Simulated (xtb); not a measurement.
# Geometry relaxation of C2H10BOSi (charge −1) (part 1 of 4)

The run: geometry relaxation of C2H10BOSi, charge −1, SMILES C[BH2-]CO[SiH3]. Method and program: GFN2-xTB (xtb 6.7.1).

The geometry comes from this level: GFN2-xTB.

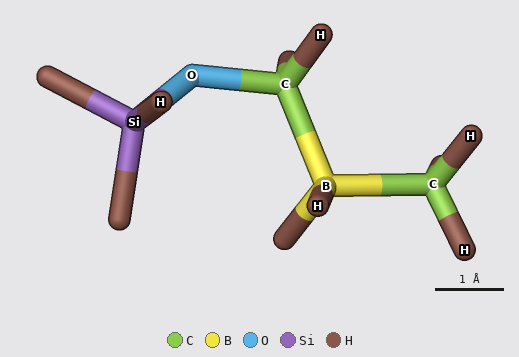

Fig. 1: The structure as given in the input (stick view, seen at a tilt). Bond lengths as drawn: B–C 1.64 to 1.65 Å, B–H 1.22 Å, C–H 1.09 to 1.10 Å, C–O 1.43 Å, H–Si 1.47 to 1.48 Å and O–Si 1.59 Å.

### Input file (start.xyz)
```
15
C2H10BOSi
C     -1.562410     0.679410     1.646950
B     -0.517490     0.645340     0.376110
C     -0.332880    -0.917000    -0.099290
O      0.560460    -1.107550    -1.199740
Si     1.881860    -0.334100    -1.610510
H     -2.549910     0.295950     1.374510
H     -1.210290     0.073730     2.487140
H     -1.711580     1.693190     2.028020
H      0.580270     1.072340     0.709500
H     -0.949860     1.304910    -0.553840
H     -1.277990    -1.374870    -0.425830
H      0.052300    -1.543580     0.720190
H      1.792280     1.076450    -1.999520
H      2.247860    -1.122090    -2.806060
H      2.997370    -0.442120    -0.647620
```

### File xcontrol
```
$chrg -1
$spin 0
$end
```

Command:
```bash
xtb --ohess vtight --input xcontrol --gfn 2 --parallel 1 -- start.xyz > run.log 2> xtb.err
```

### The program's output
```
* xtb version 6.7.1
   ID    Z sym.   atoms
    1    6 C      1, 3
    2    5 B      2
    3    8 O      4
    4   14 Si     5
    5    1 H      6-15

           -------------------------------------------------
          |                Calculation Setup                |
           -------------------------------------------------

          program call               : xtb --ohess vtight --input xcontrol --gfn 2 --parallel 1 -- start.xyz
          coordinate file            : start.xyz
          omp threads                :                     1

           -------------------------------------------------
          |                 G F N 2 - x T B                 |
           -------------------------------------------------

      * Hamiltonian:
        H0-scaling (s, p, d)           1.850000    2.230000    2.230000
        zeta-weighting                 0.500000
      * Dispersion:
        s8                             2.700000
        a1                             0.520000
        a2                             5.000000
        s9                             5.000000
      * Repulsion:
        kExp                           1.500000    1.000000
        rExp                           1.000000
      * Coulomb:
        alpha                          2.000000
        third order                    shell-resolved
        anisotropic                    true
        a3                             3.000000
        a5                             4.000000
        cn-shift                       1.200000
        cn-exp                         4.000000
        max-rad                        5.000000

          ...................................................
          :                      SETUP                      :
          :.................................................:
          :  # basis functions                  36          :
          :  # atomic orbitals                  35          :
          :  # shells                           21          :
          :  # electrons                        32          :
          :  max. iterations                   250          :
          :  Hamiltonian                  GFN2-xTB          :
          :  restarted?                      false          :
          :  GBSA solvation                  false          :
          :  PC potential                    false          :
          :  electronic temp.          300.0000000     K    :
          :  accuracy                    1.0000000          :
          :  -> integral cutoff          0.2500000E+02      :
          :  -> integral neglect         0.1000000E-07      :
          :  -> SCF convergence          0.1000000E-05 Eh   :
          :  -> wf. convergence          0.1000000E-03 e    :
          :  Broyden damping             0.4000000          :
          :  net charge                         -1          :
          :  unpaired electrons                  0          :
          ...................................................

 iter      E             dE          RMSdq      gap      omega  full diag
   1    -16.5427603 -0.165428E+02  0.760E+00    5.29       0.0  T
   2    -16.7979492 -0.255189E+00  0.478E+00    5.13       1.0  T
   3    -16.8039270 -0.597786E-02  0.257E+00    4.90       1.0  T
   4    -16.8125876 -0.866051E-02  0.117E+00    4.83       1.0  T
   5    -16.8223685 -0.978098E-02  0.450E-01    4.70       1.0  T
   6    -16.8228509 -0.482310E-03  0.186E-01    4.79       1.0  T
   7    -16.8228857 -0.348656E-04  0.640E-02    4.76       1.0  T
   8    -16.8228953 -0.961223E-05  0.323E-02    4.78       1.0  T
   9    -16.8228968 -0.145330E-05  0.680E-03    4.77       3.8  T
  10    -16.8228968 -0.508739E-07  0.221E-03    4.77      11.7  T
  11    -16.8228968  0.168160E-08  0.854E-04    4.78      30.2  T
  12    -16.8228968 -0.619600E-08  0.312E-04    4.78      82.8  T

   *** convergence criteria satisfied after 12 iterations ***

         #    Occupation            Energy/Eh            Energy/eV
      -------------------------------------------------------------
         1        2.0000           -0.5873926             -15.9838
       ...           ...                  ...                  ...
        10        2.0000           -0.2725268              -7.4158
        11        2.0000           -0.2693750              -7.3301
        12        2.0000           -0.2660230              -7.2389
        13        2.0000           -0.2442940              -6.6476
        14        2.0000           -0.1848261              -5.0294
        15        2.0000           -0.1828503              -4.9756
        16        2.0000           -0.1803872              -4.9086 (HOMO)
        17                         -0.0049079              -0.1336 (LUMO)
        18                          0.0022129               0.0602
        19                          0.0150774               0.4103
        20                          0.1332198               3.6251
        21                          0.1480761               4.0294
       ...                                ...                  ...
        35                          0.9790950              26.6425
      -------------------------------------------------------------
                  HL-Gap            0.1754793 Eh            4.7750 eV
             Fermi-level           -0.0926476 Eh           -2.5211 eV

 SCC (total)                   0 d,  0 h,  0 min,  0.007 sec
 SCC setup                      ...        0 min,  0.000 sec (  1.189%)
 Dispersion                     ...        0 min,  0.000 sec (  0.894%)
 classical contributions        ...        0 min,  0.000 sec (  0.292%)
 integral evaluation            ...        0 min,  0.001 sec ( 13.884%)
 iterations                     ...        0 min,  0.003 sec ( 51.061%)
 molecular gradient             ...        0 min,  0.002 sec ( 31.347%)
 printout                       ...        0 min,  0.000 sec (  1.205%)

         :::::::::::::::::::::::::::::::::::::::::::::::::::::
         ::                     SUMMARY                     ::
         :::::::::::::::::::::::::::::::::::::::::::::::::::::
         :: total energy             -16.661633898124 Eh    ::
         :: gradient norm              0.000674444883 Eh/a0 ::
         :: HOMO-LUMO gap              4.775036005392 eV    ::
         ::.................................................::
         :: SCC energy               -16.822888988138 Eh    ::
         :: -> isotropic ES            0.164364085475 Eh    ::
         :: -> anisotropic ES          0.016016347440 Eh    ::
         :: -> anisotropic XC          0.003446191975 Eh    ::
         :: -> dispersion             -0.011774351416 Eh    ::
         :: repulsion energy           0.161255090014 Eh    ::
         :: add. restraining           0.000000000000 Eh    ::
         :: total charge              -1.000000000000 e     ::
         :::::::::::::::::::::::::::::::::::::::::::::::::::::

      -----------------------------------------------------------
     |                   =====================                   |
     |                        A N C O P T                        |
     |                   =====================                   |
     |               Approximate Normal Coordinate               |
     |                Rational Function Optimizer                |
      -----------------------------------------------------------
      -----------------------------------------------------------
     |                   =====================                   |
     |                        A N C O P T                        |
     |                   =====================                   |
     |               Approximate Normal Coordinate               |
     |                Rational Function Optimizer                |
      -----------------------------------------------------------

          ...................................................
          :                      SETUP                      :
          :.................................................:
          :   optimization level         verytight          :
          :   max. optcycles                   300          :
          :   ANC micro-cycles                  20          :
          :   degrees of freedom                39          :
          :.................................................:
          :   RF solver                   davidson          :
          :   write xtbopt.log                true          :
          :   linear?                        false          :
          :   energy convergence         0.1000000E-06 Eh   :
          :   grad. convergence          0.2000000E-03 Eh/α :
          :   maxmium RF displ.          1.0000000          :
          :   Hlow (freq-cutoff)         0.1000000E-01      :
          :   Hmax (freq-cutoff)         5.0000000          :
          :   S6 in model hess.         20.0000000          :
          ...................................................

generating ANC from exact Hessian ...
Using Lindh-Hessian (1995)
 Shifting diagonal of input Hessian by    8.8164287585003401E-003
 Lowest  eigenvalues of input Hessian
    0.000000    0.000000    0.000000    0.000000    0.000000    0.000000
    0.010000    0.010070    0.011043    0.013982    0.015009    0.023972
    0.026207    0.026887    0.028194    0.030086    0.032945    0.036198
 Highest eigenvalues
    0.974418    1.039334    1.059562    1.061616    1.127590    1.983378

........................................................................
.............................. CYCLE    1 ..............................
........................................................................

 iter      E             dE          RMSdq      gap      omega  full diag
   1    -16.8228968 -0.168229E+02  0.112E-04    4.78       0.0  T
   2    -16.8228968 -0.162466E-09  0.620E-05    4.78     416.5  T
   3    -16.8228968 -0.545803E-10  0.190E-05    4.78    1358.3  T
     SCC iter.                  ...        0 min,  0.001 sec
     gradient                   ...        0 min,  0.002 sec
 * total energy  :   -16.6616339 Eh     change       -0.6421494E-09 Eh
   gradient norm :     0.0006744 Eh/α   predicted     0.0000000E+00 (-100.00%)
   displ. norm   :     0.0108570 α      lambda       -0.2030037E-05
   maximum displ.:     0.0063754 α      in ANC's #4, #17, #2, ...

........................................................................
.............................. CYCLE    2 ..............................
........................................................................

 iter      E             dE          RMSdq      gap      omega  full diag
   1    -16.8231508 -0.168232E+02  0.166E-02    4.77       0.0  T
   2    -16.8231508 -0.156449E-07  0.103E-02    4.77       2.5  T
   3    -16.8231508 -0.239046E-08  0.109E-03    4.77      23.6  T
   4    -16.8231508 -0.380357E-09  0.652E-04    4.77      39.6  T
   5    -16.8231508  0.140627E-09  0.237E-04    4.77     109.0  T
     SCC iter.                  ...        0 min,  0.001 sec
     gradient                   ...        0 min,  0.002 sec
 * total energy  :   -16.6616345 Eh     change       -0.5789091E-06 Eh
   gradient norm :     0.0004751 Eh/α   predicted    -0.1013837E-05 (  75.13%)
   displ. norm   :     0.0087867 α      lambda       -0.1284865E-05
   maximum displ.:     0.0048708 α      in ANC's #4, #2, #6, ...

........................................................................
.............................. CYCLE    3 ..............................
........................................................................

 iter      E             dE          RMSdq      gap      omega  full diag
   1    -16.8232159 -0.168232E+02  0.974E-03    4.77       0.0  T
   2    -16.8232159 -0.358126E-08  0.600E-03    4.77       4.3  T
   3    -16.8232159 -0.678796E-09  0.572E-04    4.77      45.2  T
   4    -16.8232159 -0.895639E-10  0.285E-04    4.77      90.5  T
     SCC iter.                  ...        0 min,  0.001 sec
     gradient                   ...        0 min,  0.002 sec
 * total energy  :   -16.6616356 Eh     change       -0.1102401E-05 Eh
   gradient norm :     0.0002457 Eh/α   predicted    -0.6411907E-06 ( -41.84%)
   displ. norm   :     0.0111314 α      lambda       -0.5607235E-06
   maximum displ.:     0.0078257 α      in ANC's #4, #2, #1, ...

........................................................................
.............................. CYCLE    4 ..............................
........................................................................

 iter      E             dE          RMSdq      gap      omega  full diag
   1    -16.8231177 -0.168231E+02  0.532E-03    4.77       0.0  T
   2    -16.8231177 -0.267553E-08  0.324E-03    4.77       8.0  T
   3    -16.8231177 -0.130957E-09  0.378E-04    4.77      68.2  T
   4    -16.8231177 -0.362146E-09  0.190E-04    4.77     135.8  T
     SCC iter.                  ...        0 min,  0.001 sec
     gradient                   ...        0 min,  0.002 sec
 * total energy  :   -16.6616362 Eh     change       -0.5925793E-06 Eh
   gradient norm :     0.0001777 Eh/α   predicted    -0.2793576E-06 ( -52.86%)
   displ. norm   :     0.0197327 α      lambda       -0.6342822E-06
   maximum displ.:     0.0134283 α      in ANC's #4, #2, #1, ...

........................................................................
.............................. CYCLE    5 ..............................
........................................................................

 iter      E             dE          RMSdq      gap      omega  full diag
   1    -16.8230590 -0.168231E+02  0.994E-03    4.77       0.0  T
   2    -16.8230590 -0.585348E-08  0.627E-03    4.77       4.1  T
   3    -16.8230590  0.988170E-09  0.803E-04    4.77      32.1  T
   4    -16.8230590 -0.259842E-08  0.468E-04    4.77      55.1  T
     SCC iter.                  ...        0 min,  0.001 sec
     gradient                   ...        0 min,  0.002 sec
 * total energy  :   -16.6616368 Eh     change       -0.6558020E-06 Eh
   gradient norm :     0.0002133 Eh/α   predicted    -0.3165369E-06 ( -51.73%)
   displ. norm   :     0.0196893 α      lambda       -0.4906942E-06
   maximum displ.:     0.0129270 α      in ANC's #4, #2, #1, ...

........................................................................
.............................. CYCLE    6 ..............................
........................................................................

 iter      E             dE          RMSdq      gap      omega  full diag
   1    -16.8230952 -0.168231E+02  0.953E-03    4.77       0.0  T
   2    -16.8230952 -0.388659E-08  0.597E-03    4.77       4.3  T
   3    -16.8230952  0.103977E-09  0.706E-04    4.77      36.6  T
   4    -16.8230952 -0.148466E-08  0.423E-04    4.77      61.1  T
     SCC iter.                  ...        0 min,  0.001 sec
     gradient                   ...        0 min,  0.002 sec
 * total energy  :   -16.6616372 Eh     change       -0.3908883E-06 Eh
   gradient norm :     0.0001443 Eh/α   predicted    -0.2440918E-06 ( -37.55%)
   displ. norm   :     0.0100729 α      lambda       -0.1752321E-06
   maximum displ.:     0.0058811 α      in ANC's #4, #2, #1, ...
```

Run time: the xtb run behind this (15 atoms in its input) needed 0.91 s of wall time on one thread of Intel Xeon Platinum 8488C (Sapphire Rapids). The host was shared with other jobs, which can slow a run.
